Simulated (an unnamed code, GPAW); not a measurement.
# Ballistic transport through a Ti chain with an O atom bridging one bond, from relaxation to T(E)

How well does a Ti chain with an O atom bridging one bond conduct once its atoms have relaxed, and how much do cheaper levels lose?

Main program and level: GPAW 26.7.0 and the unnamed code; unnamed-code plane waves; relaxation of the junction with the lead ends held, in the first sound run; inputs show where later runs differ.

## 1. Set-up

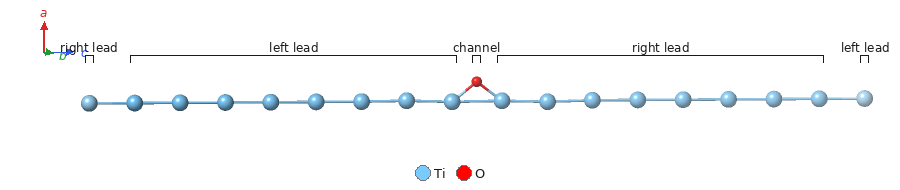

The cell as given, from the side, with the c axis across the page (titanium blue, oxygen red). Some periodic images of atoms are drawn too.

The cell holds 17 atoms: 16 Ti and 1 O. Its edges and angles: a = 9.000 Å, b = 9.000 Å, c = 37.000 Å, α = 90.0°, β = 90.0°, γ = 90.0°. Regions: left lead, 8 atoms (8 Ti); channel, 1 atom (1 O); right lead, 8 atoms (8 Ti). Vacuum lies along a and b. The structure is stacked along c, and the current runs across the ab planes.

## 2. Relaxing the atoms

Transmission follows bond lengths closely, so the atoms between the held lead ends are relaxed first, from a slightly shaken start that lets symmetry break.

The input, input.yaml:

```yaml
crystal:
  lattice:
    - [9.0, 0.0, 0.0]
    - [0.0, 9.0, 0.0]
    - [0.0, 0.0, 37.0]
  atoms:
    - { symbol: Ti, position: [0.5, 0.5, 0.0310810811] }
    - { symbol: Ti, position: [0.5, 0.5, 0.0932432432] }
    - { symbol: Ti, position: [0.5, 0.5, 0.1554054054] }
    - { symbol: Ti, position: [0.5, 0.5, 0.2175675676] }
    - { symbol: Ti, position: [0.5, 0.5, 0.2797297297] }
    - { symbol: Ti, position: [0.5, 0.5, 0.3418918919] }
    - { symbol: Ti, position: [0.5036708748, 0.5011281043, 0.4036162393] }
    - { symbol: Ti, position: [0.4957991938, 0.4936845958, 0.4662313283] }
    - { symbol: O, position: [0.6063015077, 0.4970928135, 0.4998200247] }
    - { symbol: Ti, position: [0.4998271799, 0.4924107239, 0.5345339026] }
    - { symbol: Ti, position: [0.493243848, 0.506198747, 0.596424785] }
    - { symbol: Ti, position: [0.5, 0.5, 0.6581081081] }
    - { symbol: Ti, position: [0.5, 0.5, 0.7202702703] }
    - { symbol: Ti, position: [0.5, 0.5, 0.7824324324] }
    - { symbol: Ti, position: [0.5, 0.5, 0.8445945946] }
    - { symbol: Ti, position: [0.5, 0.5, 0.9067567568] }
    - { symbol: Ti, position: [0.5, 0.5, 0.9689189189] }
kpoints:
  mp_grid: { grid: [1, 1, 2] }
hamiltonian:
  xc: pbe
scf:
  occupations: { method: fermi_dirac, width: 0.1 }
relax:
  f_tol: 0.03
  max_steps: 80
  constraints: [{ sites: [0, 1, 2, 3, 4, 5, 11, 12, 13, 14, 15, 16] }]
```

Launch:

```console
$ dft run input.yaml --threads 4 --pin off --max-ram 8192MiB --backend cpu --events-out ev --progress --plain --runs-dir out
```

Numbers of over 12 decimals in the logs are rounded to 6 here.

The log of the run:

```text
Engine: dft, x86_64-unknown-linux-gnu
Pseudopotentials: kind: paw
Pseudopotential: Ti, paw, valence charge 12, recommended cutoff 420 eV (normal), Ti.paw
Pseudopotential: O, paw, valence charge 6, recommended cutoff 420 eV (normal), O.paw
Functional definition: PBE
  parameter kappa = 0.804
  parameter beta = 0.066725
  exchange = pbe_x(kappa = kappa, mu = beta*pi^2/3)
  correlation = pbe_c(beta = beta)
Crystal: 17 atoms, lattice volume = 2997.000 Å³
Basis set: ecut = 420 eV, 58559 PW (Γ), exchange–correlation on 128×128×500 points (8 copies of the dense FFT grid, shifted against one another)
Bands: 119, of which v1, the nominal top of the filled ones, is band 99 counted from 1 (98 counted from 0)
Symmetry: 1 space group operations
Space group: P1 (ITA 1), of the structure as read, at distance tolerance 1.4e-4 Å
k-points: 2
Non-local potential: Ti, projectors of the file, l = 0: 3, l = 1: 2, l = 2: 3, l = 3: 1
Non-local potential: O, projectors of the file, l = 0: 2, l = 1: 2, l = 2: 1
PAW form: soft (Blöchl's): semilocal exchange-correlation on the pseudo side does not see the compensation charge
PAW one-centre angular grid: Ti, 590 points (default); XC on 64 Gauss nodes
PAW one-centre angular grid: O, 110 points (default); XC on 64 Gauss nodes
Initial density: superposition of atomic densities (neutral atoms: chi_scale 0, normalization atom), corrected by the library's trained network
Initial wavefunctions: pseudopotential atomic-orbital guess
Functional: x = pbe(κ = 0.804, μ = 0.219515), c = pbe(β = 0.066725)
SCF iter   1: F=—  HF=-40505.550793 eV  |F-HF|=—  |Δ(HF+E_count)|=         —  Δρ=1.14e-2  dr2=3.86e1  ethr=1.77e-3  ⟨swp⟩=8.5  Hψ=2277  notcnv=0
automatic band count: the SCF goes on with 139 bands, as 119 were too few: the levels above may hold too much charge
preconditioner: auto → LDOS  [metal: Δε(μ)=0.056 eV  Ē_g=2.142 eV  σ=0.100 eV  W_gap=0.14  n_scr=288 (ndim 8)  ℏωp=5.6 eV  f_vac=0.687  D(μ)=58.13/eV (n_scr^D=346)  β→1.0]
SCF iter   2: F=—  HF=-40505.375248 eV  |F-HF|=—  |Δ(HF+E_count)|=   1.76e-1  Δρ=4.52e-3  dr2=8.89e-1  ethr=1.77e-3  ⟨swp⟩=2.0  Hψ=468  notcnv=0
SCF iter   3: F=—  HF=-40505.315500 eV  |F-HF|=—  |Δ(HF+E_count)|=   5.97e-2  Δρ=2.37e-3  dr2=3.50e-1  ethr=4.49e-4  ⟨swp⟩=2.0  Hψ=596  notcnv=0
SCF iter   4: F=—  HF=-40505.277754 eV  |F-HF|=—  |Δ(HF+E_count)|=   3.77e-2  Δρ=5.53e-4  dr2=2.60e-2  ethr=1.77e-4  ⟨swp⟩=2.0  Hψ=338  notcnv=0
SCF iter   5: F=—  HF=-40505.277440 eV  |F-HF|=—  |Δ(HF+E_count)|=   3.14e-4  Δρ=3.48e-4  dr2=1.01e-2  ethr=1.31e-5  ⟨swp⟩=2.0  Hψ=343  notcnv=0
SCF iter   6: F=—  HF=-40505.276194 eV  |F-HF|=—  |Δ(HF+E_count)|=   1.25e-3  Δρ=1.26e-4  dr2=1.45e-3  ethr=5.10e-6  ⟨swp⟩=2.0  Hψ=351  notcnv=0
SCF iter   7: F=—  HF=-40505.276190 eV  |F-HF|=—  |Δ(HF+E_count)|=   3.53e-6  Δρ=5.62e-5  dr2=2.19e-4  ethr=7.33e-7  ⟨swp⟩=2.0  Hψ=404  notcnv=0
SCF iter   8: F=—  HF=-40505.276209 eV  |F-HF|=—  |Δ(HF+E_count)|=   1.84e-5  Δρ=2.70e-5  dr2=6.50e-5  ethr=1.10e-7  ⟨swp⟩=2.0  Hψ=406  notcnv=0
SCF iter   9: F=-40505.276207 eV  HF=-40505.276211 eV  |F-HF|=4.09e-6  |Δ(HF+E_count)|=   1.93e-6  Δρ=9.27e-6  dr2=6.76e-6  ethr=1.14e-8  ⟨swp⟩=4.0  Hψ=770  notcnv=0
SCF 1 converged in 9 iterations: F = -40505.276207 eV  dr2 = 6.76e-6
  greatest PAW one-centre occupation: 0.999 electrons in one spin orbital (limit 2), on the Ti atom at site 7 (counted from 0), in its partial waves of l = 0
relax step   1: F+E_penalty+E_count = -40505.27620651 eV  Δ(F+E_penalty+E_count) = +0.000e0 eV  max|allowed force component| = 1.123e1 eV/Å  Δτ_max = 0.0000 Å  (9 SCF iters, dr2 threshold 2.25e-5 eV, accepted)
Bands: 139, of which v1, the nominal top of the filled ones, is band 99 counted from 1 (98 counted from 0)
Initial density: handed on by an earlier stage of this run
Initial wavefunctions: those handed on with the density
iter 1 solved again at ethr=2.01e-3 eV; its pass at ethr=3.10e-3 eV (dr2=3.98e0 eV) is discarded
SCF iter   1: F=—  HF=-40506.857413 eV  |F-HF|=—  |Δ(HF+E_count)|=         —  Δρ=7.34e-3  dr2=4.04e0  ethr=2.01e-3  ⟨swp⟩=1.0  Hψ=971  notcnv=0
preconditioner: auto → LDOS  [metal: Δε(μ)=0.003 eV  Ē_g=1.975 eV  σ=0.100 eV  W_gap=0.01  n_scr=288 (ndim 8)  ℏωp=5.6 eV  f_vac=0.689  D(μ)=60.40/eV (n_scr^D=346)  β→1.0]
SCF iter   2: F=—  HF=-40506.799885 eV  |F-HF|=—  |Δ(HF+E_count)|=   5.75e-2  Δρ=4.12e-3  dr2=5.66e-1  ethr=2.01e-3  ⟨swp⟩=2.0  Hψ=428  notcnv=0
SCF iter   3: F=—  HF=-40506.710482 eV  |F-HF|=—  |Δ(HF+E_count)|=   8.94e-2  Δρ=1.87e-3  dr2=2.37e-1  ethr=2.86e-4  ⟨swp⟩=2.0  Hψ=566  notcnv=0
SCF iter   4: F=—  HF=-40506.697463 eV  |F-HF|=—  |Δ(HF+E_count)|=   1.30e-2  Δρ=8.41e-4  dr2=4.54e-2  ethr=1.20e-4  ⟨swp⟩=1.0  Hψ=278  notcnv=0
SCF iter   5: F=—  HF=-40506.695585 eV  |F-HF|=—  |Δ(HF+E_count)|=   1.88e-3  Δρ=2.68e-4  dr2=6.36e-3  ethr=2.29e-5  ⟨swp⟩=2.0  Hψ=286  notcnv=0
SCF iter   6: F=—  HF=-40506.695780 eV  |F-HF|=—  |Δ(HF+E_count)|=   1.96e-4  Δρ=9.91e-5  dr2=1.08e-3  ethr=3.21e-6  ⟨swp⟩=2.0  Hψ=281  notcnv=0
SCF iter   7: F=—  HF=-40506.695860 eV  |F-HF|=—  |Δ(HF+E_count)|=   7.98e-5  Δρ=4.19e-5  dr2=1.21e-4  ethr=5.45e-7  ⟨swp⟩=1.0  Hψ=278  notcnv=0
SCF iter   8: F=-40506.695851 eV  HF=-40506.695858 eV  |F-HF|=6.76e-6  |Δ(HF+E_count)|=   1.90e-6  Δρ=1.07e-5  dr2=9.43e-6  ethr=5.05e-8  ⟨swp⟩=3.0  Hψ=913  notcnv=0
SCF 2 converged in 8 iterations: F = -40506.695851 eV  dr2 = 9.43e-6
relax step   2: F+E_penalty+E_count = -40506.69585133 eV  Δ(F+E_penalty+E_count) = -1.420e0 eV  max|allowed force component| = 5.038e0 eV/Å  Δτ_max = 0.1709 Å  (8 SCF iters, dr2 threshold 1.00e-4 eV, accepted)
iter 1 solved again at ethr=1.07e-3 eV; its pass at ethr=3.10e-3 eV (dr2=2.12e0 eV) is discarded
SCF iter   1: F=—  HF=-40507.468098 eV  |F-HF|=—  |Δ(HF+E_count)|=         —  Δρ=6.48e-3  dr2=2.16e0  ethr=1.07e-3  ⟨swp⟩=1.0  Hψ=1275  notcnv=0
preconditioner: auto → LDOS  [metal: Δε(μ)=0.027 eV  Ē_g=1.916 eV  σ=0.100 eV  W_gap=0.07  n_scr=288 (ndim 8)  ℏωp=5.6 eV  f_vac=0.688  D(μ)=59.76/eV (n_scr^D=346)  β→1.0]
SCF iter   2: F=—  HF=-40507.480570 eV  |F-HF|=—  |Δ(HF+E_count)|=   1.25e-2  Δρ=3.92e-3  dr2=5.24e-1  ethr=1.07e-3  ⟨swp⟩=3.0  Hψ=527  notcnv=0
SCF iter   3: F=—  HF=-40507.379761 eV  |F-HF|=—  |Δ(HF+E_count)|=   1.01e-1  Δρ=1.51e-3  dr2=1.45e-1  ethr=2.64e-4  ⟨swp⟩=2.0  Hψ=566  notcnv=0
SCF iter   4: F=—  HF=-40507.374949 eV  |F-HF|=—  |Δ(HF+E_count)|=   4.81e-3  Δρ=6.80e-4  dr2=2.44e-2  ethr=7.35e-5  ⟨swp⟩=2.0  Hψ=293  notcnv=0
SCF iter   5: F=—  HF=-40507.374116 eV  |F-HF|=—  |Δ(HF+E_count)|=   8.33e-4  Δρ=2.49e-4  dr2=4.93e-3  ethr=1.23e-5  ⟨swp⟩=2.0  Hψ=286  notcnv=0
[...]
relax step  12: F+E_penalty+E_count = -40508.12105245 eV  Δ(F+E_penalty+E_count) = -5.090e-2 eV  max|allowed force component| = 2.398e-1 eV/Å  Δτ_max = 0.1937 Å  (8 SCF iters, dr2 threshold 1.00e-4 eV, accepted)
relax step  13: F+E_penalty+E_count = -40508.15445436 eV  Δ(F+E_penalty+E_count) = -3.340e-2 eV  max|allowed force component| = 1.011e-1 eV/Å  Δτ_max = 0.2000 Å  (10 SCF iters, dr2 threshold 4.21e-6 eV, accepted)
relax step  14: F+E_penalty+E_count = -40508.19007715 eV  Δ(F+E_penalty+E_count) = -3.562e-2 eV  max|allowed force component| = 2.334e-1 eV/Å  Δτ_max = 0.1950 Å  (12 SCF iters, accepted)
relax step  15: F+E_penalty+E_count = -40508.26136607 eV  Δ(F+E_penalty+E_count) = -7.129e-2 eV  max|allowed force component| = 2.278e-1 eV/Å  Δτ_max = 0.1903 Å  (10 SCF iters, dr2 threshold 9.69e-6 eV, accepted)
relax step  16: F+E_penalty+E_count = -40508.32189508 eV  Δ(F+E_penalty+E_count) = -6.053e-2 eV  max|allowed force component| = 1.745e-1 eV/Å  Δτ_max = 0.1948 Å  (9 SCF iters, dr2 threshold 4.95e-5 eV, accepted)
relax step  17: F+E_penalty+E_count = -40508.36012173 eV  Δ(F+E_penalty+E_count) = -3.823e-2 eV  max|allowed force component| = 6.487e-2 eV/Å  Δτ_max = 0.2000 Å  (9 SCF iters, dr2 threshold 1.79e-5 eV, accepted)
relax step  18: F+E_penalty+E_count = -40508.38565428 eV  Δ(F+E_penalty+E_count) = -2.553e-2 eV  max|allowed force component| = 4.021e-2 eV/Å  Δτ_max = 0.2000 Å  (12 SCF iters, accepted)
relax step  19: F+E_penalty+E_count = -40508.39579018 eV  Δ(F+E_penalty+E_count) = -1.014e-2 eV  max|allowed force component| = 1.067e-1 eV/Å  Δτ_max = 0.2000 Å  (12 SCF iters, accepted)
relax step  20: F+E_penalty+E_count = -40508.39638917 eV  Δ(F+E_penalty+E_count) = -5.990e-4 eV  max|allowed force component| = 2.789e-1 eV/Å  Δτ_max = 0.1994 Å  (9 SCF iters, dr2 threshold 4.37e-6 eV, accepted)
relax step  21: F+E_penalty+E_count = -40508.40534565 eV  Δ(F+E_penalty+E_count) = -8.956e-3 eV  max|allowed force component| = 1.096e-1 eV/Å  Δτ_max = 0.1012 Å  (8 SCF iters, dr2 threshold 7.78e-5 eV, accepted)
relax step  22: F+E_penalty+E_count = -40508.41130985 eV  Δ(F+E_penalty+E_count) = -5.964e-3 eV  max|allowed force component| = 4.147e-2 eV/Å  Δτ_max = 0.2000 Å  (10 SCF iters, dr2 threshold 1.86e-6 eV, accepted)
relax step  23: F+E_penalty+E_count = -40508.41402346 eV  Δ(F+E_penalty+E_count) = -2.714e-3 eV  max|allowed force component| = 1.031e-1 eV/Å  Δτ_max = 0.1172 Å  (11 SCF iters, accepted)
relax step  24: F+E_penalty+E_count = -40508.41474252 eV  Δ(F+E_penalty+E_count) = -7.191e-4 eV  max|allowed force component| = 2.421e-1 eV/Å  Δτ_max = 0.1638 Å  (9 SCF iters, dr2 threshold 1.52e-6 eV, accepted)
relax step  25: F+E_penalty+E_count = -40508.41128973 eV  Δ(F+E_penalty+E_count) = +3.453e-3 eV  max|allowed force component| = 2.857e-1 eV/Å  Δτ_max = 0.0592 Å  (7 SCF iters, dr2 threshold 5.86e-5 eV, rejected (line search))
SCF iter   1: F=—  HF=-40508.427331 eV  |F-HF|=—  |Δ(HF+E_count)|=         —  Δρ=1.91e-3  dr2=2.62e-1  ethr=1.37e-3  ⟨swp⟩=3.0  Hψ=522  notcnv=0
preconditioner: auto → LDOS  [metal: Δε(μ)=0.008 eV  Ē_g=2.001 eV  σ=0.100 eV  W_gap=0.02  n_scr=288 (ndim 8)  ℏωp=5.6 eV  f_vac=0.688  D(μ)=58.16/eV (n_scr^D=346)  β→1.0]
SCF iter   2: F=—  HF=-40508.417091 eV  |F-HF|=—  |Δ(HF+E_count)|=   1.02e-2  Δρ=1.12e-3  dr2=5.65e-2  ethr=1.32e-4  ⟨swp⟩=2.0  Hψ=430  notcnv=0
SCF iter   3: F=—  HF=-40508.416939 eV  |F-HF|=—  |Δ(HF+E_count)|=   1.52e-4  Δρ=3.99e-4  dr2=1.10e-2  ethr=2.85e-5  ⟨swp⟩=2.0  Hψ=436  notcnv=0
SCF iter   4: F=—  HF=-40508.416551 eV  |F-HF|=—  |Δ(HF+E_count)|=   3.88e-4  Δρ=1.60e-4  dr2=1.59e-3  ethr=5.55e-6  ⟨swp⟩=2.0  Hψ=320  notcnv=0
SCF iter   5: F=—  HF=-40508.416541 eV  |F-HF|=—  |Δ(HF+E_count)|=   9.82e-6  Δρ=5.75e-5  dr2=1.68e-4  ethr=8.04e-7  ⟨swp⟩=2.0  Hψ=326  notcnv=0
SCF iter   6: F=—  HF=-40508.416552 eV  |F-HF|=—  |Δ(HF+E_count)|=   1.10e-5  Δρ=3.29e-5  dr2=6.58e-5  ethr=8.48e-8  ⟨swp⟩=2.0  Hψ=358  notcnv=0
SCF iter   7: F=—  HF=-40508.416308 eV  |F-HF|=—  |Δ(HF+E_count)|=   2.44e-4  Δρ=1.13e-5  dr2=1.38e-5  ethr=3.32e-8  ⟨swp⟩=2.0  Hψ=286  notcnv=0
SCF iter   8: F=—  HF=-40508.416308 eV  |F-HF|=—  |Δ(HF+E_count)|=   6.38e-7  Δρ=5.02e-6  dr2=2.41e-6  ethr=6.95e-9  ⟨swp⟩=1.5  Hψ=279  notcnv=0
SCF iter   9: F=—  HF=-40508.416309 eV  |F-HF|=—  |Δ(HF+E_count)|=   2.10e-7  Δρ=1.59e-6  dr2=1.39e-7  ethr=1.22e-9  ⟨swp⟩=2.0  Hψ=361  notcnv=0
SCF iter  10: F=-40508.416309 eV  HF=-40508.416309 eV  |F-HF|=2.95e-8  |Δ(HF+E_count)|=   2.17e-8  Δρ=8.33e-7  dr2=3.92e-8  ethr=5.05e-11  ⟨swp⟩=4.0  Hψ=768  notcnv=0
SCF 26 converged in 10 iterations: F = -40508.416309 eV  dr2 = 3.92e-8
relax step  26: F+E_penalty+E_count = -40508.41630869 eV  Δ(F+E_penalty+E_count) = -1.566e-3 eV  max|allowed force component| = 7.986e-3 eV/Å  Δτ_max = 0.0292 Å  (10 SCF iters, accepted)
SCF converged after 10 iterations
Free energy (F): -40508.416309 eV
Harris-Foulkes:  -40508.416309 eV  (|F-HF|=2.95e-8)
Internal energy: -40506.576326 eV  (E = F + TS)
E sigma→0 (E₀):  -40507.496317 eV
Entropy (-TS):   -1.839983 eV (-108.234 meV/atom)
Fermi energy:    -1.781722 eV
--- Per-component energies (eV) ---
  E_band       = -5465.769226
  E_kinetic    = 4560.948204
  E_local      = -47486.056961  (includes V_loc(G=0)·N_el)
  E_nonlocal   = 258.874914
  E_hartree    = 21014.501277
  E_xc         = -1590.421180
  E_vxc        = -1986.521825  (∫ρ·V_xc dr)
  E_paw        = -16964.549722  (= ΣΔE_a)
  E_vpaw       = -2842.021724  (= ΣTr[D̂ρ^β])
  E_aug_tail   = 0.004456  (compensation charges beyond the density's cutoff)
  E_ewald      = -299.877314
  E_smearing   = -1.839983  (= −TS)
  E_closure    = 0.000000  (closes the sum)
  Σ components = -40508.416309   (vs F -40508.416309, Δ=0.00e0)
--- Forces (eV/Å), atoms counted from 1 ---
  atom   1  Ti    -0.00230533    -0.00147337    -0.08063370
  atom   2  Ti     0.00314799     0.00198810     0.12180561
  atom   3  Ti    -0.01446301    -0.01130344    -0.14350376
  atom   4  Ti     0.01282418     0.01017750     0.33119298
  atom   5  Ti     0.20594193     0.16970070    -1.08386503
  atom   6  Ti    -0.19304875    -0.16026463     1.04125786
  atom   7  Ti    -0.00153651    -0.00130950    -0.00201127
  atom   8  Ti     0.00198085     0.00180190    -0.00372163
  atom   9  O     -0.00470838    -0.00374882     0.00659922
  atom  10  Ti     0.00253205     0.00113344    -0.00798627
  atom  11  Ti    -0.00204429    -0.00148134    -0.00017302
  atom  12  Ti    -0.25965201    -0.20236746    -0.32160286
  atom  13  Ti     0.25605110     0.19971052     0.20344072
  atom  14  Ti     0.00931655     0.00836335    -0.09575867
  atom  15  Ti    -0.01923321    -0.01497124    -0.03978973
  atom  16  Ti     0.00794403     0.00666246     0.09784540
  atom  17  Ti    -0.00284309    -0.00269078    -0.02329838
  max |Σ_I F_I| component: 2.03e-4 eV/Å
--- Relaxed structure (26 steps of the walk, 25 accepted, 0 SCFs on fresh bases) ---
  F+E_penalty+E_count = -40508.41630869 eV   max|allowed force component| = 7.986e-3 eV/Å
  atoms:
    - { symbol: Ti, position: [0.5, 0.5, 0.0310810811] }
    - { symbol: Ti, position: [0.5, 0.5, 0.0932432432] }
    - { symbol: Ti, position: [0.5, 0.5, 0.1554054054] }
    - { symbol: Ti, position: [0.5, 0.5, 0.217568] }
    - { symbol: Ti, position: [0.5, 0.5, 0.2797297297] }
    - { symbol: Ti, position: [0.5, 0.5, 0.3418918919] }
    - { symbol: Ti, position: [0.580051, 0.565899, 0.388330] }
    - { symbol: Ti, position: [0.615355, 0.593633, 0.484710] }
    - { symbol: O, position: [0.602966, 0.583716, 0.531248] }
    - { symbol: Ti, position: [0.620164, 0.596134, 0.584528] }
    - { symbol: Ti, position: [0.661101, 0.626314, 0.634940] }
    - { symbol: Ti, position: [0.5, 0.5, 0.6581081081] }
    - { symbol: Ti, position: [0.5, 0.5, 0.7202702703] }
    - { symbol: Ti, position: [0.5, 0.5, 0.782432] }
    - { symbol: Ti, position: [0.5, 0.5, 0.844595] }
    - { symbol: Ti, position: [0.5, 0.5, 0.9067567568] }
    - { symbol: Ti, position: [0.5, 0.5, 0.968919] }
```

Elapsed: 5.1 min, on 4 threads of Intel Xeon 6975P-C (Granite Rapids), shared host; peak memory 4.4 GiB; 19 min of CPU time.

This run has no spin polarisation, although Ti can carry a moment.

The steps of the relaxation (22 of 26):

| step | energy less that of the first step (eV) | largest force component (eV/Å) |
| --- | --- | --- |
| 1 | 0.0000 | 11.2263 |
| 2 | -1.4196 | 5.0380 |
| 3 | -2.0984 | 0.5822 |
| 5 | -2.3986 | 0.7056 |
| 6 | -2.5042 | 0.4481 |
| 7 | -2.5793 | 0.3466 |
| 8 | -2.6322 | 0.5650 |
| 9 | -2.6694 | 0.7958 |
| 11 | -2.7939 | 0.8857 |
| 12 | -2.8448 | 0.2398 |
| 13 | -2.8782 | 0.1011 |
| 14 | -2.9139 | 0.2334 |
| 15 | -2.9852 | 0.2278 |
| 16 | -3.0457 | 0.1745 |
| 18 | -3.1094 | 0.0402 |
| 19 | -3.1196 | 0.1067 |
| 20 | -3.1202 | 0.2789 |
| 21 | -3.1291 | 0.1096 |
| 22 | -3.1351 | 0.0415 |
| 24 | -3.1385 | 0.2421 |
| 25 | -3.1351 | 0.2857 |
| 26 | -3.1401 | 0.0080 |

Relaxation step 25 was tried and not accepted.

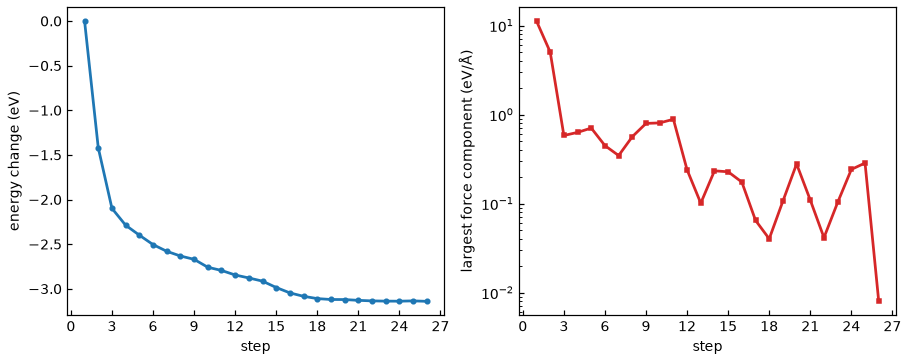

Energy and largest force along the relaxation.

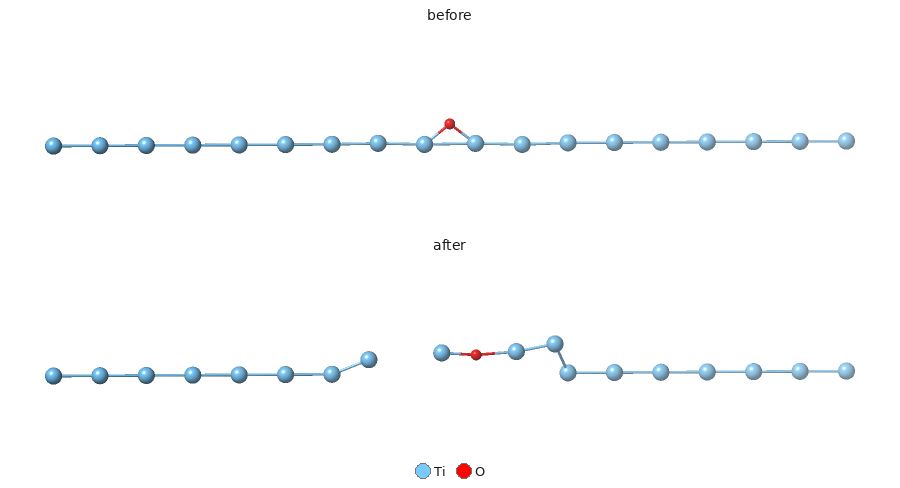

Before and after, at one scale.

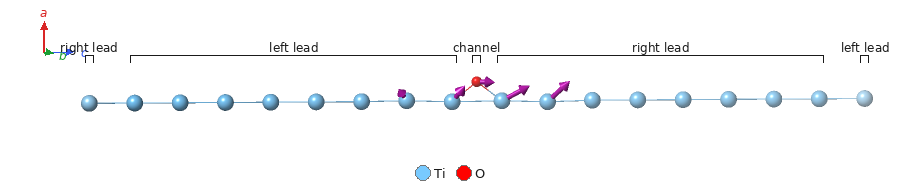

Displacements in the relaxation, scaled; the longest in the cell stands for 2.34 Å. Some periodic images of atoms are drawn too.

The atoms that moved most (Å):

| atom | dx | dy | dz | length |
| --- | --- | --- | --- | --- |
| Ti11 | 1.511 | 1.081 | 1.425 | 2.341 |
| Ti10 | 1.083 | 0.934 | 1.850 | 2.338 |
| Ti8 | 1.076 | 0.900 | 0.684 | 1.560 |
| O9 | -0.030 | 0.780 | 1.163 | 1.400 |
| Ti7 | 0.687 | 0.583 | -0.566 | 1.064 |

Numbers from this step:

```
free energy         : -40508.4163 eV
smearing term TS    : 1.840 eV
symmetry operations : 1
```

The relaxation lowered the energy of the cell by 3.14 eV.

(Continued in part 2 of 4.)

[Logs are printed without paths, hosts, clocks, repeated set-up lines and the standing remarks that a program may print on its own settings, such as how far it seeks lower states.]

[Hosts, paths, dates, database ids (printed as entryN), source tags and the programs' standing remarks are cut or masked in the printed files.]
